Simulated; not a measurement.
# B3LYP/6-31G(d) (Cartesian functions) run of C4H10 (isobutane)

Aim: the vertical ionisation energy of C4H10 (isobutane) at B3LYP/6-31G* (Cartesian functions), from 2 runs. 

The calculation is run with an electronic-structure code.

19 further runs of the same task are left out: 19 set aside as unsound or not needed. Runs told in other sessions of the task aren't counted.

**1. The molecule**

C4H10: 14 atoms, total charge 0, spin state singlet. SMILES: `CC(C)C`. The shape is that of a PBE0-D4/def2-TZVP optimisation.

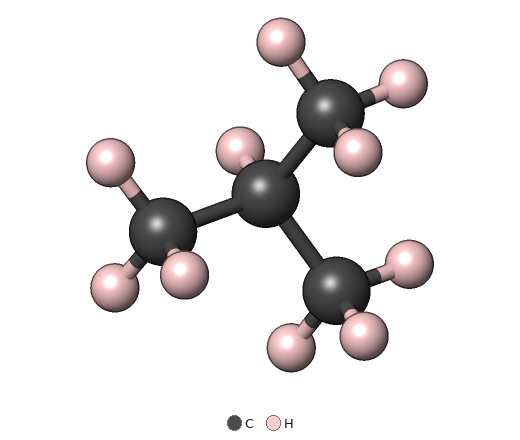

Viewed from a chosen angle; carbon dark grey, hydrogen pink.

**2. The energy at B3LYP/6-31G(d) (Cartesian functions)**

Input file input.yaml:

```yaml
crystal:
  periodic: [false, false, false]
  atoms:
    - symbol: C
      position_ang: [-0.528370, 1.080000, -0.808920]
    - symbol: C
      position_ang: [-0.330970, -0.011520, 0.232700]
    - symbol: C
      position_ang: [0.860230, 0.298630, 1.127250]
    - symbol: C
      position_ang: [-0.175300, -1.373170, -0.428410]
    - symbol: H
      position_ang: [-1.399880, 0.879150, -1.437500]
    - symbol: H
      position_ang: [-0.669220, 2.057790, -0.340860]
    - symbol: H
      position_ang: [0.345540, 1.148760, -1.465090]
    - symbol: H
      position_ang: [-1.228540, -0.042820, 0.863800]
    - symbol: H
      position_ang: [1.782960, 0.340450, 0.539160]
    - symbol: H
      position_ang: [0.991830, -0.466790, 1.896530]
    - symbol: H
      position_ang: [0.742690, 1.262900, 1.628620]
    - symbol: H
      position_ang: [-0.061790, -2.167040, 0.314470]
    - symbol: H
      position_ang: [0.711290, -1.390300, -1.070820]
    - symbol: H
      position_ang: [-1.040470, -1.616040, -1.050900]
basis:
  gaussian:
    orbitals: "6-31G*"
hamiltonian:
  xc: {name: B3LYP}
accuracy: high
output: {orbitals: {seedname: orbitals}}
```

The run is started by

```bash
$ dft run input.yaml --threads 1 --pin off --max-ram 3480MiB --events-out events.jsonl --progress --plain --runs-dir runs
```

Standard output:

```text
Warning: RAYON_NUM_THREADS=1 ignored (pool sized by the plan → 1); use --threads N
Functional definition: B3LYP
  name "B3LYP"
  parameter a0 = 0.2
  parameter ax = 0.72
  parameter ac = 0.81
  exchange = (1 - a0 - ax)*slater_x + ax*b88_x + a0*exact_x
  correlation = (1 - ac)*vwn_rpa_c + ac*lyp_c
2023 factors; integrals over basis functions are off by at most 3.2e-9 eV
mean field evaluation 1: about -4303.2193 eV, gradient 5.9e1 eV
mean field evaluation 2: about -4299.5398 eV, gradient 6.9e1 eV
mean field evaluation 4: about -4311.6658 eV, gradient 2.1e0 eV
mean field evaluation 8: about -4311.8728 eV, gradient 1.1e-1 eV
mean field evaluation 16: about -4311.8728 eV, gradient 1.2e-6 eV
mean field -4311.87280849 eV, -158.4584030195 hartree, gradient 5.4e-8 eV, S^2 0.000000; 0 other end points of the search recorded, 0 dependent functions left out
reference -4311.87284478 eV, -158.4584043533 hartree; 17, 17 occupied and 63, 63 virtual orbitals, 2023 factors
Total energy: -4311.87284478 eV, -158.4584043533 hartree
```

Wall time 7.8 s (1 thread of Arm Neoverse V2, shared host); peak memory 0.27 GiB.

**3. The doublet cation**

Input file molecule.yaml:

```yaml
crystal:
  periodic: [false, false, false]
  atoms:
    - {symbol: C, position_ang: [-0.528370, 1.080000, -0.808920]}
    - {symbol: C, position_ang: [-0.330970, -0.011520, 0.232700]}
    - {symbol: C, position_ang: [0.860230, 0.298630, 1.127250]}
    - {symbol: C, position_ang: [-0.175300, -1.373170, -0.428410]}
    - {symbol: H, position_ang: [-1.399880, 0.879150, -1.437500]}
    - {symbol: H, position_ang: [-0.669220, 2.057790, -0.340860]}
    - {symbol: H, position_ang: [0.345540, 1.148760, -1.465090]}
    - {symbol: H, position_ang: [-1.228540, -0.042820, 0.863800]}
    - {symbol: H, position_ang: [1.782960, 0.340450, 0.539160]}
    - {symbol: H, position_ang: [0.991830, -0.466790, 1.896530]}
    - {symbol: H, position_ang: [0.742690, 1.262900, 1.628620]}
    - {symbol: H, position_ang: [-0.061790, -2.167040, 0.314470]}
    - {symbol: H, position_ang: [0.711290, -1.390300, -1.070820]}
    - {symbol: H, position_ang: [-1.040470, -1.616040, -1.050900]}
basis:
  gaussian:
    orbitals: "6-31G*"
total_charge: 1
magnetization:
  spin_polarized: true
  initial_magnetization: 1
hamiltonian:
  xc: {name: B3LYP}
accuracy: high
output: {orbitals: {seedname: orbitals}}
```

The run is started by

```bash
$ dft run molecule.yaml --threads 1 --pin off --max-ram 3480MiB --events-out events.jsonl --progress --plain --runs-dir runs
```

Standard output (excerpt; [...] marks lines left out):

```text
Warning: RAYON_NUM_THREADS=1 ignored (pool sized by the plan → 1); use --threads N
[... 2 set-up lines as earlier in the session ...]
[...]
2023 factors; integrals over basis functions are off by at most 3.2e-9 eV
[...]
mean field -4300.77839545 eV, -158.0506908605 hartree, gradient 1.7e-8 eV, S^2 0.752174; 24 other end points of the search recorded, 0 dependent functions left out
reference -4300.77842879 eV, -158.0506920856 hartree; 17, 16 occupied and 63, 64 virtual orbitals, 2023 factors
Total energy: -4300.77842879 eV, -158.0506920856 hartree
```

Wall time 2.8 min (1 thread of Arm Neoverse V2, shared host); peak memory 0.41 GiB.

**4. Results**

Level: B3LYP/6-31G* (Cartesian functions).

| quantity | value |
| --- | --- |
| singlet C4H10: total energy | -158.45840 Eh |
| singlet C4H10: HOMO energy | -8.64 eV |
| singlet C4H10: LUMO energy | 2.36 eV |
| singlet C4H10: HOMO–LUMO gap | 11.00 eV |
| doublet cation: total energy | -158.05069 Eh |
| doublet cation: HOMO energy (highest over α and β) | -15.15 eV |
| doublet cation: LUMO energy (lowest over α and β) | -13.48 eV |
| doublet cation: ⟨S²⟩ | 0.752 |
| vertical ionisation energy (to the doublet cation) | 11.094 eV |

Removing an electron at fixed nuclei costs 11.09 eV (256 kcal/mol). −ε(HOMO) before ionisation, 8.64 eV, is 2.45 eV below this ionisation energy.
